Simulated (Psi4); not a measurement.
**C3H6O (allyl alcohol) at BHLYP/cc-pVDZ**

What is the vertical singlet–triplet gap of C3H6O (allyl alcohol) at BHLYP/cc-pVDZ? 

Program for the calculation: Psi4 1.11.

2 further runs of the same task are left out: 2 set aside as unsound or not needed. Runs told in other sessions of the task aren't counted.

## 1. The molecule

C3H6O has 10 atoms, charge 0, and is taken as a singlet. As SMILES, `C=CCO`. The coordinates come from a PBE0-D4/def2-TZVP relaxation. This is one conformer, not always the lowest.

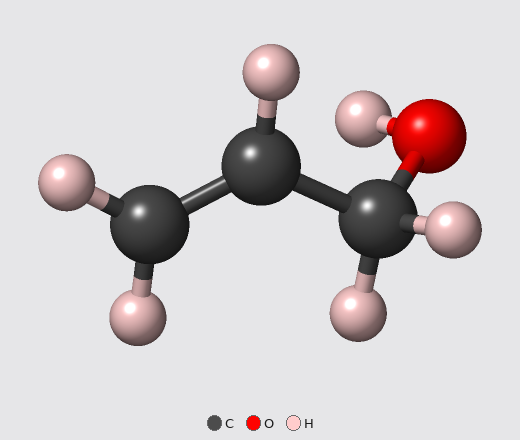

Viewed from a chosen angle; carbon dark grey, oxygen red, hydrogen pink.

## 2. Energy and forces at BHLYP/cc-pVDZ

File input.dat:

```
memory 2200 mb

molecule molecule1 {
  0 1
  C     -1.094380     0.947500     0.566230
  C      0.141810     0.497060     0.404200
  C      0.475240    -0.869750    -0.092820
  O      1.288940    -0.832690    -1.250210
  H     -1.954550     0.320230     0.350790
  H     -1.295520     1.949720     0.926710
  H      0.991940     1.141760     0.617410
  H     -0.447940    -1.439200    -0.267630
  H      1.060330    -1.413160     0.654980
  H      0.834130    -0.301460    -1.909630
  symmetry c1
}

set globals {
  basis cc-pVDZ
  puream true
  e_convergence 1e-09
  d_convergence 1e-08
  scf_type pk
  dft_radial_points 99
  dft_spherical_points 590
}

E, wfn = gradient('bhhlyp', return_wfn=True)
oeprop(wfn, 'LOWDIN_CHARGES', 'DIPOLE', 'QUADRUPOLE')
```

Started as:

```console
$ psi4 input.dat output.dat -n 1
```

output.dat:

```text
[...]
  Running in c1 symmetry.
[...]
  Nuclear repulsion =  117.210421653679845
[...]
  Multiplicity = 1
[...]
  Nalpha       = 16
  Nbeta        = 16
[...]
    Number of basis functions: 86
[...]
   @RKS iter   1:  -192.82669288687177   -5.08819e-01   6.89450e-03 ADIIS/DIIS
[...]
   @RKS iter  12:  -193.00969326068241   -4.54747e-13   1.51691e-09 DIIS
[...]
  @RKS Final Energy:  -193.00969326068241
   => Energetics <=
    Nuclear Repulsion Energy =            117.2104216536798447
    One-Electron Energy =                -493.0844968780553472
    Two-Electron Energy =                 196.9162718553903062
    DFT Exchange-Correlation Energy =     -14.0518898916972308
    Empirical Dispersion Energy =           0.0000000000000000
    VV10 Nonlocal Energy =                  0.0000000000000000
    Total Energy =                       -193.0096932606824112
[...]
  -Total Gradient:
     Atom            X                  Y                   Z
    ------   -----------------  -----------------  -----------------
       1       -0.000780472822     0.000095786320    -0.000232864505
       2        0.001190955307    -0.001005691134    -0.000151366020
       3       -0.002713777803     0.001052865037     0.004881197301
       4        0.003793751888    -0.002545928864    -0.000744974448
       5        0.000583319549     0.000318262565     0.000124084179
       6        0.000040677301    -0.000735756996    -0.000312673243
       7       -0.000340984449    -0.000219990198    -0.000008619004
       8        0.000073069311     0.000198484628    -0.000220211918
       9        0.000001114310     0.000060646152     0.000107200423
      10       -0.001846356142     0.002780488288    -0.003443744782
[...]
 Multipole Moments:
 ------------------------------------------------------------------------------------
     Multipole            Electronic (a.u.)      Nuclear  (a.u.)        Total (a.u.)
 ------------------------------------------------------------------------------------
 L = 1.  Multiply by 2.5417464519 to convert [e a0] to [Debye]
 Dipole X            :          1.6090717           -2.1194046           -0.5103329
 Dipole Y            :         -0.5389154            0.8353505            0.2964352
 Dipole Z            :         -1.1783009            1.2249965            0.0466955
 Magnitude           :                                                    0.5920253
 L = 2.  Multiply by 1.3450342976 to convert [e a0^2] to [Debye ang]
 Quadrupole XX       :       -123.4647827          103.9866113          -19.4781714
 Quadrupole XY       :         70.3354142          -69.2506687            1.0847455
[...]
```

It took 41 s on 1 thread of Intel Xeon Platinum 8259CL at 2.50GHz (Skylake/Cascade Lake), shared host; peak memory 1 GiB.

## 3. The triplet

File job.inp:

```
memory 2200 mb

molecule {
  0 3
  C     -1.094380     0.947500     0.566230
  C      0.141810     0.497060     0.404200
  C      0.475240    -0.869750    -0.092820
  O      1.288940    -0.832690    -1.250210
  H     -1.954550     0.320230     0.350790
  H     -1.295520     1.949720     0.926710
  H      0.991940     1.141760     0.617410
  H     -0.447940    -1.439200    -0.267630
  H      1.060330    -1.413160     0.654980
  H      0.834130    -0.301460    -1.909630
  symmetry c1
}

set {
  reference            uks
  puream               true
  e_convergence        1e-09
  d_convergence        1e-08
  scf_type             pk
  dft_radial_points    99
  dft_spherical_points 590
  maxiter              100
}

energy_value, wavefunction = gradient('bhhlyp/cc-pVDZ', return_wfn=True)
```

Started as:

```console
$ psi4 -n 1 job.inp job.out
```

job.out:

```text
[...]
  Running in c1 symmetry.
[...]
  Nuclear repulsion =  117.210421653679845
[...]
  Multiplicity = 3
[...]
  Nalpha       = 17
  Nbeta        = 15
[...]
    Number of basis functions: 86
[...]
   @UKS iter   1:  -192.53012260202769   -2.12249e-01   7.55956e-03 DIIS/ADIIS
[...]
   @UKS iter  16:  -192.85085002429363   -1.64562e-11   7.08587e-09 DIIS
[...]
   @S^2 Observed:                2.009012592E+00
[...]
  @UKS Final Energy:  -192.85085002429363
   => Energetics <=
    Nuclear Repulsion Energy =            117.2104216536798447
    One-Electron Energy =                -492.8927127715232928
    Two-Electron Energy =                 196.9091269983999837
    DFT Exchange-Correlation Energy =     -14.0776859048501919
    Empirical Dispersion Energy =           0.0000000000000000
    VV10 Nonlocal Energy =                  0.0000000000000000
    Total Energy =                       -192.8508500242936350
  UHF NO Occupations:
  HONO-2 :   15  A 1.9981408
  HONO-1 :   16  A 1.0000000
[...]
 Multipole Moments:
 ------------------------------------------------------------------------------------
     Multipole            Electronic (a.u.)      Nuclear  (a.u.)        Total (a.u.)
 ------------------------------------------------------------------------------------
 L = 1.  Multiply by 2.5417464519 to convert [e a0] to [Debye]
 Dipole X            :          1.5949705           -2.1194046           -0.5244341
 Dipole Y            :         -0.5211815            0.8353505            0.3141691
 Dipole Z            :         -1.1587894            1.2249965            0.0662071
 Magnitude           :                                                    0.6149119
[...]
  -Total Gradient:
     Atom            X                  Y                   Z
    ------   -----------------  -----------------  -----------------
       1        0.194334562046    -0.070005655621    -0.027224742256
       2       -0.194150034340     0.072618956214     0.027231946629
       3        0.000580659782    -0.011598619093    -0.001842159888
       4        0.000218391384     0.001478421026     0.003505381543
       5        0.000695751770    -0.002646800027    -0.000465494410
       6        0.002166747517     0.001495397657     0.000156852959
       7       -0.000267560979     0.002252868807     0.001683405704
       8        0.000510643484     0.001119173111     0.000346730230
       9       -0.001646414319     0.003211916081     0.000353526360
      10       -0.002441456894     0.002073497123    -0.003747268494
[...]
```

It took 69 s on 1 thread of Intel Xeon Platinum 8259CL at 2.50GHz (Skylake/Cascade Lake), shared host; peak memory 1 GiB.

## 4. What came out

At BHLYP/cc-pVDZ:

| quantity | value |
| --- | --- |
| singlet: total energy | -193.00969 Eh |
| singlet: dipole moment | 1.50 D |
| singlet: HOMO energy | -8.62 eV |
| singlet: LUMO energy | 1.43 eV |
| singlet: HOMO–LUMO gap | 10.06 eV |
| singlet: largest force on an atom | 0.292 eV/Å |
| triplet: total energy | -192.85085 Eh |
| triplet: dipole moment | 1.56 D |
| triplet: HOMO energy (highest over α and β) | -4.36 eV |
| triplet: LUMO energy (lowest over α and β) | -2.83 eV |
| triplet: ⟨S²⟩ | 2.009 |
| triplet: largest force on an atom | 10.751 eV/Å |
| vertical energy of the triplet above the singlet | 4.322 eV |

**Reading.** At this shape the triplet lies 4.32 eV (100 kcal/mol) above the singlet. The largest force (singlet) is 0.29 eV/Å: the shape isn't a stationary point for this species at this level.
